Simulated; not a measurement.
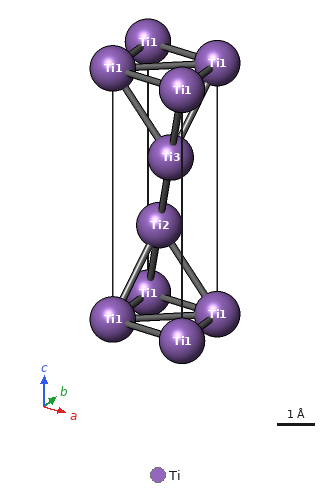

Fig. 1: The structure (ball-and-stick view of the cell of the calculation, seen slightly off an axis; atoms are numbered from 1 in the order of the input).

**Ti: single-point calculation**

Ti (3 atoms in the cell), computed with DFT, r2SCAN, plane waves, PAW, no spin polarisation.

The structure was built on a prototype by a generator; it need not be a known phase. Figures and captions count atoms from 1; the log counts them from 0 in places.

**Input file**
```yaml
crystal:
  lattice:
    - [2.9054408658, 0.0, 0.0]
    - [-1.4527204329, 2.516185599, 0.0]
    - [0.0, 0.0, 7.1236463788]
  atoms:
    - { symbol: Ti, position: [0.0, 0.0, 0.0] }
    - { symbol: Ti, position: [0.3333333333, 0.6666666667, 0.3333333333] }
    - { symbol: Ti, position: [0.6666666667, 0.3333333333, 0.6666666667] }
basis:
  ecutwfc: 500
  ecutrho_ratio: 6
kpoints:
  mp_grid: { grid: [18, 18, 7] }
hamiltonian:
  xc: r2scan
scf:
  occupations: { method: gaussian, width: 0.1 }
output:
  forces: true
  eigenvalues: true
  stress: true
```

Hardware: 1 thread of Intel Xeon (Granite Rapids), 64 GiB of memory available, shared host.

Run as:
```bash
dft run input.yaml --threads 1 --pin off --max-ram 2560MiB --backend cpu --events-out ev --progress --plain --runs-dir out
```

**Output**
```
Engine: dft, x86_64-unknown-linux-gnu
Pseudopotentials: kind: paw
Pseudopotential: Ti, paw, valence charge 12, recommended cutoff 500 eV (meta_gga), Ti.paw
Functional definition: r2SCAN
  parameter k0 = 0.174
  parameter k1 = 0.065
  parameter a1 = 4.9479
  exchange = r2scan_x(k0 = k0, k1 = k1, a1 = a1)
  correlation = r2scan_c
Crystal: 3 atoms, lattice volume = 52.078 Å³
Basis set: ecut = 500 eV, 1333 PW (Γ), exchange–correlation on 108×108×256 points (64 copies of the dense FFT grid, shifted against one another)
Bands: 22, of which v1, the nominal top of the filled ones, is band 18 counted from 1 (17 counted from 0)
Symmetry: 36 space group operations
Space group: R-3m (ITA 166), of the structure as read, at distance tolerance 3.7e-5 Å
k-points: 229 of 2268
Non-local potential: Ti, projectors of the file, l = 0: 3, l = 1: 2, l = 2: 3, l = 3: 1
PAW form: soft (Blöchl's): semilocal exchange-correlation on the pseudo side does not see the compensation charge
PAW frozen core: Ti, regenerated for the run's functional (the file was generated under x = pbe(κ = 0.804, μ = 0.2195149727645171), c = pbe(β = 0.06672455060314922))
PAW one-centre angular grid: Ti, 590 points (default); XC on 160 Gauss nodes
Initial density: superposition of atomic densities (neutral atoms: chi_scale 0, normalization atom), corrected by the library's trained network
Initial wavefunctions: pseudopotential atomic-orbital guess
Functional: x = r2scan, c = r2scan; τ floored in thin density (d = 2e-4 eV/Å³)
SCF iter   1: F=—  HF=-7512.854620 eV  |F-HF|=—  |Δ(HF+E_count)|=         —  Δρ=1.57e-2  dr2=1.20e-1  dr2_τ=2.41e-2  ethr=1.77e-3  ⟨swp⟩=3.9  Hψ=17202  notcnv=0
preconditioner: auto → Kerker (q_TF=auto, 2.565 Å⁻¹)  [metal: Δε(μ)=0.009 eV  Ē_g=2.640 eV  σ=0.100 eV  W_gap=0.05  n_scr=10 (ndim 8)  ℏωp=17.8 eV  f_vac=0.000  D(μ)=4.58/eV (n_scr^D=50)]
SCF iter   2: F=—  HF=-7512.906814 eV  |F-HF|=—  |Δ(HF+E_count)|=   5.22e-2  Δρ=4.89e-3  dr2=1.25e-2  dr2_τ=1.14e-3  ethr=3.33e-4  ⟨swp⟩=2.0  Hψ=10553  notcnv=0  defer=17
SCF iter   3: F=—  HF=-7512.906379 eV  |F-HF|=—  |Δ(HF+E_count)|=   4.35e-4  Δρ=1.77e-3  dr2=1.12e-3  dr2_τ=1.69e-4  ethr=3.47e-5  ⟨swp⟩=2.5  Hψ=7516  notcnv=0  defer=17
SCF iter   4: F=—  HF=-7512.907447 eV  |F-HF|=—  |Δ(HF+E_count)|=   1.07e-3  Δρ=3.76e-4  dr2=4.86e-5  dr2_τ=1.79e-6  ethr=3.12e-6  ⟨swp⟩=2.0  Hψ=8103  notcnv=0  defer=17
SCF iter   5: F=—  HF=-7512.907464 eV  |F-HF|=—  |Δ(HF+E_count)|=   1.69e-5  Δρ=4.50e-5  dr2=7.71e-7  dr2_τ=4.87e-8  ethr=1.35e-7  ⟨swp⟩=3.0  Hψ=9324  notcnv=0  defer=17
SCF iter   6: F=-7512.907465 eV  HF=-7512.907465 eV  |F-HF|=1.22e-8  |Δ(HF+E_count)|=   8.55e-7  Δρ=1.21e-5  dr2=6.60e-8  dr2_τ=1.62e-9  ethr=2.78e-10  ⟨swp⟩=5.3  Hψ=19656  notcnv=0
SCF 1 converged in 6 iterations: F = -7512.907465 eV  dr2 = 6.60e-8
  greatest PAW one-centre occupation: 1.000 electrons in one spin orbital (limit 2), on the Ti atom at site 2 (counted from 0), in its partial waves of l = 1
SCF converged after 6 iterations
Free energy (F): -7512.907465 eV
Harris-Foulkes:  -7512.907465 eV  (|F-HF|=1.22e-8)
Internal energy: -7512.883962 eV  (E = F + TS)
E sigma→0 (E₀):  -7512.895713 eV
Entropy (-TS):   -0.023503 eV (-7.834 meV/atom)
Fermi energy:    13.252478 eV
--- Per-component energies (eV) ---
  E_band       = -511.309831
  E_kinetic    = 817.356204
  E_local      = -2427.016432  (includes V_loc(G=0)·N_el)
  E_nonlocal   = 21.924299
  E_hartree    = 993.606048
  E_xc         = -278.368417
  E_vxc        = -398.011317  (∫ρ·V_xc dr)
  E_paw        = -3170.128383  (= ΣΔE_a)
  E_vpaw       = -540.235644  (= ΣTr[D̂ρ^β])
  E_aug_tail   = -0.000005  (compensation charges beyond the density's cutoff)
  E_vtau       = 27.452364  (kinetic-family band-sum trace: ∫τ·v_τ [+ j·A + Jᵃ·Aᵃ] dr)
  E_ewald      = -3469.496903
  E_core_change = -0.760371  (= ΣΔE_core)
  E_smearing   = -0.023503  (= −TS)
  E_closure    = 0.000000  (closes the sum)
  Σ components = -7512.907465   (vs F -7512.907465, Δ=0.00e0)
--- Forces (eV/Å), atoms counted from 1 ---
  atom   1  Ti     0.00000000     0.00000000     0.00000000
  atom   2  Ti     0.00000000     0.00000000     0.00000000
  atom   3  Ti     0.00000000     0.00000000     0.00000000
  max |Σ_I F_I| component: 7.24e-24 eV/Å
--- Stress (GPa, compression-positive) ---
       -0.000354      -0.000000      -0.000000
       -0.000000      -0.000354       0.000000
       -0.000000      -0.000000       0.014986
  P = ⅓ Tr σ = 0.0048 GPa (0.048 kbar)
--- Band table (eV; the first three rows and the last of 229) ---
  k-point 0: bands = ["-45.8146", "-45.7189", "-45.7189", "-21.1341", "-21.1341", "-20.6720", "-20.6720", "-20.6720", "-20.6720", "-20.6076", "-20.6060", "-20.6060", "6.7558", "9.6655", "9.6655", "13.1942", "13.1942", "14.2424", "14.2532", "14.2532", "14.3997", "14.3997"]
  k-point 1: bands = ["-45.8118", "-45.7368", "-45.7039", "-21.2132", "-21.0390", "-20.6821", "-20.6821", "-20.6598", "-20.6598", "-20.6236", "-20.6080", "-20.6080", "6.8328", "9.0916", "10.1204", "13.2395", "13.2936", "14.1922", "14.2810", "14.2810", "14.3031", "14.3031"]
  k-point 2: bands = ["-45.8036", "-45.7558", "-45.6931", "-21.2698", "-20.9360", "-20.6895", "-20.6895", "-20.6702", "-20.6468", "-20.6468", "-20.6137", "-20.6137", "7.0603", "8.4832", "10.4041", "13.3956", "13.5002", "14.0512", "14.2276", "14.2276", "14.3568", "14.3568"]
  k-point 228: bands = ["-45.6547", "-45.6547", "-45.6547", "-21.1403", "-21.1403", "-21.1403", "-20.9702", "-20.9702", "-20.9702", "-20.7918", "-20.7918", "-20.7918", "12.0353", "12.0353", "12.0353", "12.1729", "12.1729", "12.1729", "13.1875", "13.1875", "13.1875", "15.4824"]
```

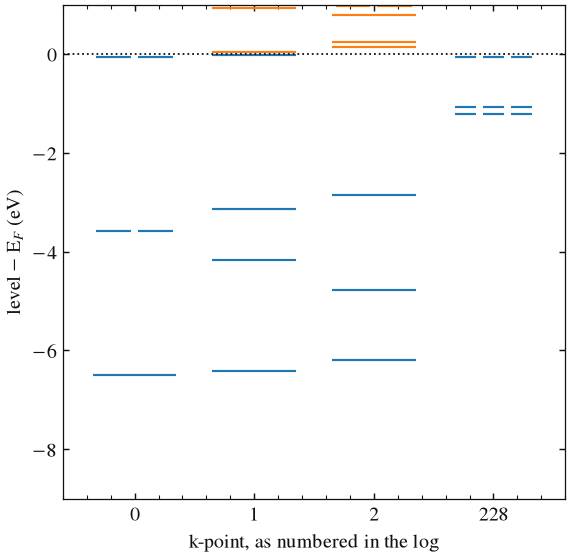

Fig. 2: Kohn–Sham levels near the Fermi level (dotted) at the few k-points that the log prints; levels within 0.02 eV of each other stand side by side. The system is metallic on the full mesh.

**Key numbers**

| quantity | value |
| --- | --- |
| outcome | converged |
| space group (tolerance 0.01 Å) | Fm-3m (225) |
| electrons treated | 36 |
| free energy | −7512.9075 eV |
| Fermi energy | 13.252 eV |
| gap on the k-point mesh | none (metallic) |
| pressure | 0.00 GPa |
| largest force (length of the vector) | under 0.001 eV/Å |
| wall time | 12 s |
| peak memory | 0.79 GiB |

**Notes**

Settings chosen away from the usual ones: basis.ecutrho_ratio set to 6.
